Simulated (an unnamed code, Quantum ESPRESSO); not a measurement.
# Band line-up of the AlP/BeTe(110) superlattice, 5 + 5 layers, a = 5.473 Å, part 5 of 7

Wanted: the band alignment of the AlP/BeTe(110) superlattice, 5 + 5 layers, a = 5.473 Å.

Quantum ESPRESSO 7.5; plane-wave DFT, LDA, GBRV ultrasoft pseudopotentials; cross-check by the unnamed code with PAW datasets.

So far. Step 3 (Ground state of bulk AlP): The run needed 7 iterations to bring the estimated error under 1e-07 Ry.

## Step 11: Ground state of the superlattice

The superlattice gives the step of the mean potential between the two crystals; (110) layers are neutral, so no field builds up.

System of this step: AlP/BeTe(110) superlattice, 5 + 5 layers, a = 5.473 Å. The cell holds 20 atoms: 5 Al, 5 P, 5 Be and 5 Te. Its edges and angles: a = 5.473 Å, b = 3.870 Å, c = 19.350 Å, α = 90.0°, β = 90.0°, γ = 90.0°. Regions: AlP, 10 atoms (5 Al and 5 P); BeTe, 10 atoms (5 Be and 5 Te). The structure's axis is c.

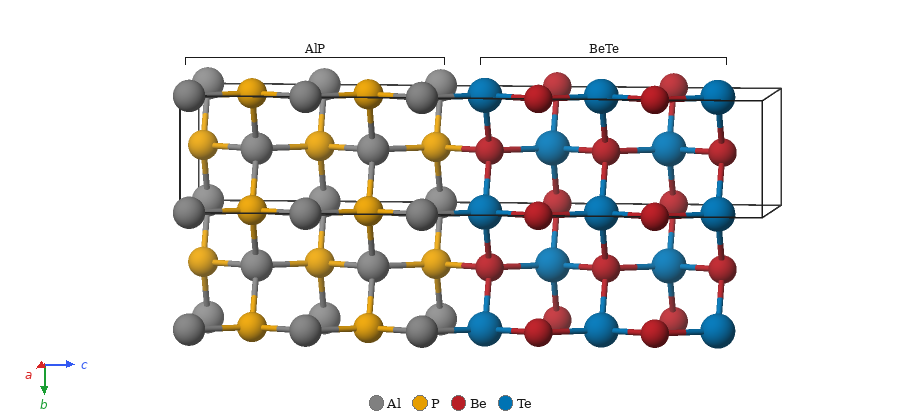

The cell of this step (aluminium grey, phosphorus orange, beryllium red, tellurium blue). 1×2×1 cells are drawn. Some periodic images of atoms are drawn too.

Input file ab.in:

```
&control
  prefix = 'ab'
  outdir = './out'
  pseudo_dir = './pseudo'
  calculation = 'scf'
  tprnfor = .true.
/
&system
  ibrav = 0
  nat = 20
  ntyp = 4
  ecutwfc = 40
  ecutrho = 200
  occupations = 'smearing'
  smearing = 'fd'
  degauss = 0.002
/
&electrons
  conv_thr = 1e-07
  mixing_beta = 0.5
  electron_maxstep = 120
/
ATOMIC_SPECIES
  Al  26.9815  al_lda_v1.uspp.F.UPF
  P   30.9738  p_lda_v1.5.uspp.F.UPF
  Be  9.0122  be_lda_v1.4.uspp.F.UPF
  Te  127.6000  te_lda_v1.uspp.F.UPF
CELL_PARAMETERS angstrom
  5.47300000000000 0.00000000000000 0.00000000000000
  0.00000000000000 3.86999541340000 0.00000000000000
  0.00000000000000 0.00000000000000 19.34997706720000
ATOMIC_POSITIONS crystal
  Al  0.000000000000 0.000000000000 0.000000000000
  P   0.250000000000 0.500000000000 0.000000000000
  Al  0.500000000000 0.500000000000 0.100000000000
  P   0.750000000000 0.000000000000 0.100000000000
  Al  0.000000000000 0.000000000000 0.200000000000
  P   0.250000000000 0.500000000000 0.200000000000
  Al  0.500000000000 0.500000000000 0.300000000000
  P   0.750000000000 0.000000000000 0.300000000000
  Al  0.000000000000 0.000000000000 0.400000000000
  P   0.250000000000 0.500000000000 0.400000000000
  Be  0.500000000000 0.500000000000 0.500000000000
  Te  0.750000000000 0.000000000000 0.500000000000
  Be  0.000000000000 0.000000000000 0.600000000000
  Te  0.250000000000 0.500000000000 0.600000000000
  Be  0.500000000000 0.500000000000 0.700000000000
  Te  0.750000000000 0.000000000000 0.700000000000
  Be  0.000000000000 0.000000000000 0.800000000000
  Te  0.250000000000 0.500000000000 0.800000000000
  Be  0.500000000000 0.500000000000 0.900000000000
  Te  0.750000000000 0.000000000000 0.900000000000
K_POINTS automatic
  6 8 1 0 0 0
```

On the command line:

```bash
$ OMP_NUM_THREADS=1 mpirun -n 4 pw.x -nk 2 -in ab.in > ab.out
```

The program printed:

```text
[banner, memory and clock lines left out]
Program PWSCF v.7.5 starts

          URL

     Message from routine setup:
     using ibrav=0 with symmetry is DISCOURAGED, use correct ibrav instead

     bravais-lattice index     =            0
     lattice parameter (alat)  =      10.3425  a.u.
     unit-cell volume          =    2765.7502 (a.u.)^3
     number of atoms/cell      =           20
     number of atomic types    =            4
     number of electrons       =        90.00
     number of Kohn-Sham states=           54
     kinetic-energy cutoff     =      40.0000  Ry
     charge density cutoff     =     200.0000  Ry
     scf convergence threshold =      1.0E-07
     mixing beta               =       0.5000
     number of iterations used =            8  plain     mixing
     Exchange-correlation= SLA  PZ   NOGX NOGC
                           (   1   1   0   0   0   0   0)

     celldm(1)=  10.342471  celldm(2)=   0.000000  celldm(3)=   0.000000
     celldm(4)=   0.000000  celldm(5)=   0.000000  celldm(6)=   0.000000

     crystal axes: (cart. coord. in units of alat)
               a(1) = (   1.000000   0.000000   0.000000 )
               a(2) = (   0.000000   0.707107   0.000000 )
               a(3) = (   0.000000   0.000000   3.535534 )

     reciprocal axes: (cart. coord. in units 2 pi/alat)
               b(1) = (  1.000000  0.000000  0.000000 )
               b(2) = (  0.000000  1.414214  0.000000 )
               b(3) = (  0.000000  0.000000  0.282843 )

     PseudoPot. # 1 for Al read from file:
     ./pseudo/al_lda_v1.uspp.F.UPF
     Pseudo is Ultrasoft + core correction, Zval =  3.0
     Generated by new atomic code, or converted to UPF format
     Using radial grid of  893 points,  3 beta functions with:
                l(1) =   0
                l(2) =   1
                l(3) =   2
     Q(r) pseudized with  8 coefficients,  rinner =    0.900   0.900   0.900
                                                       0.900   0.900

     PseudoPot. # 2 for P  read from file:
     ./pseudo/p_lda_v1.5.uspp.F.UPF
     Pseudo is Ultrasoft + core correction, Zval =  5.0
     Generated by new atomic code, or converted to UPF format
     Using radial grid of  903 points,  6 beta functions with:
                l(1) =   0
                l(2) =   0
                l(3) =   1
                l(4) =   1
                l(5) =   2
                l(6) =   2
     Q(r) pseudized with  8 coefficients,  rinner =    1.300   1.300   1.300
                                                       1.300   1.300

     PseudoPot. # 3 for Be read from file:
     ./pseudo/be_lda_v1.4.uspp.F.UPF
     Pseudo is Ultrasoft, Zval =  4.0
     Generated by new atomic code, or converted to UPF format
     Using radial grid of  769 points,  6 beta functions with:
                l(1) =   0
                l(2) =   0
                l(3) =   0
                l(4) =   1
                l(5) =   1
                l(6) =   2
     Q(r) pseudized with 10 coefficients,  rinner =    1.000   1.000   1.000
                                                       1.000   1.000

     PseudoPot. # 4 for Te read from file:
     ./pseudo/te_lda_v1.uspp.F.UPF
     Pseudo is Ultrasoft + core correction, Zval =  6.0
     Generated by new atomic code, or converted to UPF format
     Using radial grid of  891 points,  5 beta functions with:
                l(1) =   0
                l(2) =   0
                l(3) =   1
                l(4) =   1
                l(5) =   2
     Q(r) pseudized with  6 coefficients,  rinner =    1.800   1.800   1.800
                                                       1.800   1.800

     atomic species   valence    mass     pseudopotential
     Al                3.00    26.98150     Al( 1.00)
     P                 5.00    30.97380     P ( 1.00)
     Be                4.00     9.01220     Be( 1.00)
     Te                6.00   127.60000     Te( 1.00)

      2 Sym. Ops. (no inversion) found

   Cartesian axes

     site n.     atom                  positions (alat units)
         1        Al     tau(   1) = (   0.0000000   0.0000000   0.0000000  )
         2        P      tau(   2) = (   0.2500000   0.3535534   0.0000000  )
         3        Al     tau(   3) = (   0.5000000   0.3535534   0.3535534  )
         4        P      tau(   4) = (   0.7500000   0.0000000   0.3535534  )
         5        Al     tau(   5) = (   0.0000000   0.0000000   0.7071068  )
         6        P      tau(   6) = (   0.2500000   0.3535534   0.7071068  )
         7        Al     tau(   7) = (   0.5000000   0.3535534   1.0606602  )
         8        P      tau(   8) = (   0.7500000   0.0000000   1.0606602  )
         9        Al     tau(   9) = (   0.0000000   0.0000000   1.4142136  )
        10        P      tau(  10) = (   0.2500000   0.3535534   1.4142136  )
        11        Be     tau(  11) = (   0.5000000   0.3535534   1.7677670  )
        12        Te     tau(  12) = (   0.7500000   0.0000000   1.7677670  )
        13        Be     tau(  13) = (   0.0000000   0.0000000   2.1213203  )
        14        Te     tau(  14) = (   0.2500000   0.3535534   2.1213203  )
        15        Be     tau(  15) = (   0.5000000   0.3535534   2.4748737  )
        16        Te     tau(  16) = (   0.7500000   0.0000000   2.4748737  )
        17        Be     tau(  17) = (   0.0000000   0.0000000   2.8284271  )
        18        Te     tau(  18) = (   0.2500000   0.3535534   2.8284271  )
        19        Be     tau(  19) = (   0.5000000   0.3535534   3.1819805  )
        20        Te     tau(  20) = (   0.7500000   0.0000000   3.1819805  )

     number of k points=    20  Fermi-Dirac smearing, width (Ry)=  0.0020
                       cart. coord. in units 2pi/alat
        k(    1) = (   0.0000000   0.0000000   0.0000000), wk =   0.0416667
        k(    2) = (   0.0000000   0.1767767   0.0000000), wk =   0.0833333
        k(    3) = (   0.0000000   0.3535534   0.0000000), wk =   0.0833333
        k(    4) = (   0.0000000   0.5303301   0.0000000), wk =   0.0833333
        k(    5) = (   0.0000000  -0.7071068   0.0000000), wk =   0.0416667
        k(    6) = (   0.1666667   0.0000000   0.0000000), wk =   0.0833333
        k(    7) = (   0.1666667   0.1767767   0.0000000), wk =   0.1666667
        k(    8) = (   0.1666667   0.3535534   0.0000000), wk =   0.1666667
        k(    9) = (   0.1666667   0.5303301   0.0000000), wk =   0.1666667
        k(   10) = (   0.1666667  -0.7071068   0.0000000), wk =   0.0833333
        k(   11) = (   0.3333333   0.0000000   0.0000000), wk =   0.0833333
[...]
k = 0.3333 0.0000 0.0000 ( 11817 PWs)   bands (ev):

   -93.0813 -93.0811 -93.0196 -93.0005 -93.0003  -7.0432  -6.8071  -6.4024
    -5.9996  -5.9992  -5.3338  -4.8003  -4.3775  -4.2642  -4.1762  -0.4280
    -0.3048   0.2522   0.4567   0.7649   0.7806   1.3337   2.0851   2.1390
     2.7836   2.8979   3.0761   3.3944   3.3997   3.4934   3.5946   3.7645
     3.7937   4.0786   4.2178   4.3205   4.3425   4.4375   4.4662   4.6083
     4.7930   4.8230   4.8833   4.9189   4.9763   7.5115   8.2232   8.2395
     8.4239   8.4944   8.5275   8.7388   8.9411   9.0035

          k = 0.3333 0.1768 0.0000 ( 11819 PWs)   bands (ev):

   -93.0813 -93.0811 -93.0196 -93.0005 -93.0003  -6.9472  -6.7194  -6.3233
    -5.9352  -5.9294  -5.2311  -4.7034  -4.3067  -4.1763  -4.0988  -0.3296
    -0.2031   0.3285   0.5300   0.7808   0.7980   1.1636   2.0515   2.0649
     2.3862   2.4447   2.8399   2.9415   3.0518   3.1092   3.2847   3.5385
     3.5689   3.5977   3.7069   3.9592   4.0424   4.1333   4.1705   4.3488
     4.3811   4.6616   4.7345   5.1224   5.1263   7.9240   8.8617   8.8873
     8.9442   8.9981   9.0544   9.2822   9.3158   9.3579

          k = 0.3333 0.3536 0.0000 ( 11801 PWs)   bands (ev):

   -93.0813 -93.0811 -93.0196 -93.0005 -93.0003  -6.6821  -6.4828  -6.1165
    -5.7809  -5.7518  -4.9411  -4.4344  -4.1376  -3.9407  -3.9039  -0.0860
     0.0380   0.3145   0.5596   0.5668   0.7590   0.7594   1.3901   1.5251
     1.7256   1.7870   1.8668   2.1582   2.2609   2.6925   2.7038   2.9730
     3.2277   3.2475   3.3853   3.5123   3.5356   3.8557   3.9398   4.0725
     4.0952   4.5894   4.6546   4.8727   4.9761   8.3662   8.3813   8.3834
     8.8287   8.9543   8.9584   9.5090   9.5277   9.7060

          k = 0.3333 0.5303 0.0000 ( 11784 PWs)   bands (ev):

   -93.0813 -93.0811 -93.0196 -93.0005 -93.0003  -6.3350  -6.1941  -5.8887
    -5.6444  -5.5678  -4.5320  -4.0730  -4.0182  -3.7221  -3.6602  -0.2943
    -0.0435   0.1440   0.2414   0.2830   0.3918   0.5259   0.5878   0.7927
     0.8954   1.3259   1.4785   2.1408   2.1990   2.3356   2.3523   2.8649
     2.8873   3.1325   3.1975   3.2862   3.4277   3.5475   3.8919   3.9645
     4.1130   4.1532   4.2519   4.6747   4.8116   8.1647   8.1698   8.4782
     8.6565   8.7776   8.9635   9.0168   9.0634   9.1321

          k = 0.3333-0.7071 0.0000 ( 11834 PWs)   bands (ev):

   -93.0814 -93.0812 -93.0197 -93.0006 -93.0004  -6.1334  -6.0490  -5.8052
    -5.6040  -5.4953  -4.1814  -4.1269  -3.8223  -3.7179  -3.5255  -0.3324
    -0.3302  -0.0977  -0.0227   0.1300   0.2085   0.2763   0.3402   0.4605
     0.5408   1.6350   1.7472   1.7641   2.1210   2.5090   2.6123   2.7805
     2.8997   2.9035   2.9956   3.0360   3.2618   3.5797   3.8267   3.8299
     4.0568   4.1720   4.2981   4.3406   4.7693   8.4098   8.4666   8.4897
     8.5119   8.5797   8.6993   8.7141   8.7403   8.8978

          k =-0.5000 0.0000 0.0000 ( 11860 PWs)   bands (ev):

   -93.0814 -93.0812 -93.0196 -93.0006 -93.0004  -6.7751  -6.6669  -6.4773
    -6.2225  -6.1303  -4.9285  -4.9014  -4.5393  -4.5077  -4.2838  -0.5353
    -0.2696  -0.1462   0.2029   1.2062   1.2540   1.4097   1.5486   2.3556
     2.6017   3.5382   3.5818   3.6504   3.6801   3.6984   3.7772   3.9370
     3.9779   3.9845   3.9905   4.2519   4.3422   4.3592   4.3898   4.4095
     4.5846   4.6131   4.6544   4.6710   4.7279   7.9277   8.0782   8.3478
     8.4562   8.6076   8.7326   8.8154   8.8648   8.8985

          k =-0.5000 0.1768 0.0000 ( 11834 PWs)   bands (ev):

   -93.0813 -93.0811 -93.0196 -93.0005 -93.0003  -6.6936  -6.5881  -6.3929
    -6.1440  -6.0498  -4.8380  -4.8082  -4.4522  -4.4140  -4.1934  -0.4312
    -0.1750  -0.0373   0.2973   1.2104   1.2369   1.4246   1.4637   1.9459
     2.0288   2.7972   2.9680   3.0564   3.0757   3.2840   3.5519   3.5923
     3.7118   3.8116   3.8252   3.9102   4.0716   4.1270   4.3201   4.3952
     4.4691   4.6264   4.6898   4.7128   4.7340   8.3416   8.5884   8.8209
     8.9234   9.0857   9.2335   9.5481   9.6002   9.6091

          k =-0.5000 0.3536 0.0000 ( 11802 PWs)   bands (ev):

   -93.0813 -93.0811 -93.0196 -93.0005 -93.0003  -6.4787  -6.3809  -6.1689
    -5.9373  -5.8377  -4.5940  -4.5558  -4.2185  -4.1594  -3.9492  -0.1565
     0.0447   0.2638   0.4997   0.7370   0.7428   0.9332   1.0487   1.1510
     1.2198   2.0166   2.1013   2.2490   2.3222   2.5240   2.5969   2.7803
     2.9075   3.6292   3.7144   3.8480   3.8677   3.9831   3.9881   4.2050
     4.4278   4.5275   4.5928   4.6956   4.7093   8.7195   8.9712   9.0460
     9.0965   9.1657   9.2363   9.3381   9.3693   9.4424

          k =-0.5000 0.5303 0.0000 ( 11788 PWs)   bands (ev):

   -93.0813 -93.0811 -93.0196 -93.0005 -93.0003  -6.2299  -6.1427  -5.9065
    -5.6993  -5.5926  -4.2988  -4.2477  -3.9391  -3.8461  -3.6522  -0.2187
    -0.1562  -0.0257   0.1624   0.2232   0.3887   0.3895   0.4761   0.6611
     0.7118   1.2957   1.4817   1.8536   1.9247   2.4970   2.5716   2.8291
     2.9329   2.9524   3.1380   3.2598   3.3680   4.0268   4.0740   4.1348
     4.2256   4.4244   4.5458   4.5869   4.7117   8.5430   8.6539   9.0246
     9.1002   9.1381   9.1995   9.3818   9.4102   9.5802

          k =-0.5000-0.7071 0.0000 ( 11796 PWs)   bands (ev):

   -93.0813 -93.0811 -93.0196 -93.0006 -93.0003  -6.1135  -6.0319  -5.7822
    -5.5883  -5.4780  -4.1537  -4.0949  -3.8037  -3.6889  -3.5052  -0.5395
    -0.5343  -0.2336  -0.1838   0.0183   0.0493   0.3128   0.3600   0.5490
     0.5556   1.3858   1.5427   1.6482   2.1202   2.4279   2.5395   2.6581
     2.8531   2.8688   2.8992   3.0925   3.5164   3.8059   3.8502   3.9381
     4.1408   4.3426   4.5691   4.6681   4.7870   8.3053   8.3903   9.2565
     9.3447   9.4298   9.5112   9.5509   9.5560   9.5911

     the Fermi energy is     6.3506 ev

!    total energy              =    -384.30794462 Ry
     estimated scf accuracy    <       0.00000002 Ry
     smearing contrib. (-TS)   =      -0.00000000 Ry
     internal energy E=F+TS    =    -384.30794462 Ry

     The total energy is F=E-TS. E is the sum of the following terms:
     one-electron contribution =     -87.94383178 Ry
     hartree contribution      =      58.70894143 Ry
     xc contribution           =    -147.45069137 Ry
     ewald contribution        =    -207.62236290 Ry

     convergence has been achieved in  12 iterations

     Forces acting on atoms (cartesian axes, Ry/au):

     atom    1 type  1   force =     0.07610442    0.00000000    0.10110079
     atom    2 type  2   force =     0.01989419    0.00000000   -0.03761291
     atom    3 type  1   force =    -0.00533619    0.00000000   -0.00088977
     atom    4 type  2   force =    -0.00265228    0.00000000   -0.00214614
     atom    5 type  1   force =     0.00337254    0.00000000    0.00000321
     atom    6 type  2   force =     0.00039544    0.00000000    0.00001072
     atom    7 type  1   force =    -0.00533716    0.00000000    0.00089352
     atom    8 type  2   force =    -0.00265149    0.00000000    0.00215635
     atom    9 type  1   force =     0.07610387    0.00000000   -0.10109782
     atom   10 type  2   force =     0.01989461    0.00000000    0.03761561
     atom   11 type  3   force =    -0.03623032    0.00000000   -0.04569900
     atom   12 type  4   force =    -0.05786345    0.00000000    0.07965403
     atom   13 type  3   force =     0.00370567    0.00000000    0.00104268
     atom   14 type  4   force =     0.00197677    0.00000000   -0.00091172
     atom   15 type  3   force =    -0.00255665    0.00000000   -0.00001023
     atom   16 type  4   force =    -0.00041184    0.00000000   -0.00000157
     atom   17 type  3   force =     0.00370781    0.00000000   -0.00105287
     atom   18 type  4   force =     0.00197663    0.00000000    0.00090189
     atom   19 type  3   force =    -0.03622871    0.00000000    0.04570356
     atom   20 type  4   force =    -0.05786385    0.00000000   -0.07966033

     Total force =     0.248949     Total SCF correction =     0.000336

     XML data file, charge density, pseudopotentials, collected wavefunctions

```

This step gave:

```
free energy  : -5228.7760 eV
Fermi energy : 6.351 eV
```

The run needed 12 iterations to bring the estimated error under 1e-07 Ry; the largest force on any atom, held or free, is 3.25 eV/Å.

## Step 12: Electrostatic potential of the superlattice

Input file ab.pot.in:

```
&inputpp
  prefix = 'ab'
  outdir = './out'
  filplot = 'ab.pot.dat'
  plot_num = 11
/
```

On the command line:

```bash
$ OMP_NUM_THREADS=1 mpirun -n 4 pp.x -in ab.pot.in > ab.pot.out
```

The program printed:

```text
[banner, memory and clock lines left out]
Program POST-PROC v.7.5 starts

          URL

     ./out/ab.save/

     IMPORTANT: XC functional enforced from input :
     Exchange-correlation= PZ
                           (   1   1   0   0   0   0   0)
     Any further DFT definition will be discarded
     Please, verify this is what you really want

     Calling punch_plot, plot_num =  11
     Writing data to file  ab.pot.dat
     Message from routine chdens:
     namelist plot not found or invalid, exiting
```

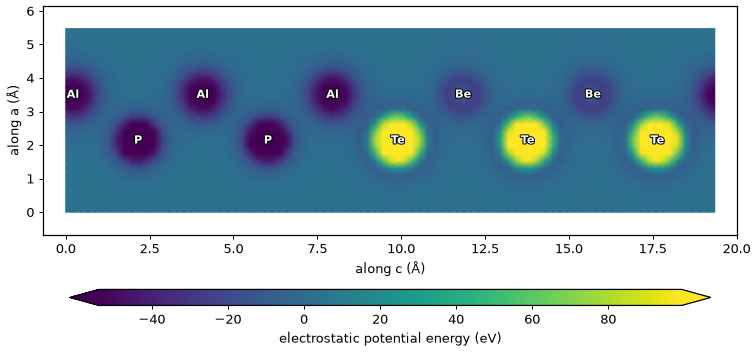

Electrostatic potential energy in the ca plane at fractional y = 0.000, with atoms of Al and P and Te and Be within 0.2 Å of it. With pseudopotentials it is smooth inside the atoms' cores, unlike the true potential. The map starts off the cell's origin, so that atoms lie inside it.

## Step 13: Macroscopic average of the superlattice

Input file ab.avg.in:

```
1
ab.pot.dat
1.0
200
3
7.3132314349
```

On the command line:

```bash
$ OMP_NUM_THREADS=1 average.x < ab.avg.in > ab.avg.out
```

The program printed:

```text
[banner, memory and clock lines left out]
Program AVERAGE v.7.5 starts

          URL

     Reading header from file  ab.pot.dat
     Reading data from file  ab.pot.dat
     Output written to file avg.dat

[...]
```

Read from the output:

```
average.x's running mean in the AlP layers, on the run's own zero                   : 1.740 eV
slope of the running mean in the AlP layers                                         : 3.28e-5 eV/Å
mean potential by an exact Fourier window in the AlP layers, on the run's own zero  : 1.740 eV
average.x's running mean in the BeTe layers, on the run's own zero                  : 10.72 eV
slope of the running mean in the BeTe layers                                        : 1.07e-4 eV/Å
mean potential by an exact Fourier window in the BeTe layers, on the run's own zero : 10.72 eV
```

Electrostatic potential energy of an electron; zero at the Fermi level; window 3.8700 Å. Potential energy, running mean against z:

```
z (Å)  potential energy, running mean (eV)
    0                                -2.43
    1                                -4.78
    2                                -4.49
    3                                -4.72
    4                                -4.50
    5                                -4.71
    6                                -4.52
    7                                -4.75
    8                                -1.21
    9                              -0.0733
   10                                 3.65
   11                                 4.44
   12                                 4.33
   13                                 4.40
   14                                 4.36
   15                                 4.36
   16                                 4.40
   17                                 3.95
   18                               0.0295
   19                               -0.871
```

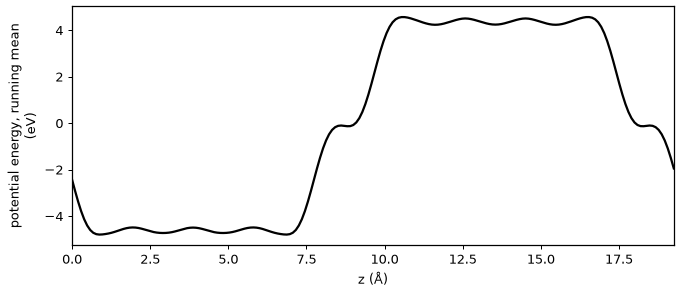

Potential energy, running mean, plotted against z.

(Continued in part 6 of 7.)

[Logs are printed without paths, hosts, clocks, repeated set-up lines and the standing remarks that a program may print on its own settings, such as how far it seeks lower states.]

[Hosts, paths, dates, database ids (printed as entryN), source tags and the programs' standing remarks are cut or masked in the printed files.]

[Maps of the electrostatic potential energy from the unnamed code leave out the sawtooth potential of an applied field or a dipole correction, so their vacuum need not be flat; planar profiles and work functions include it.]
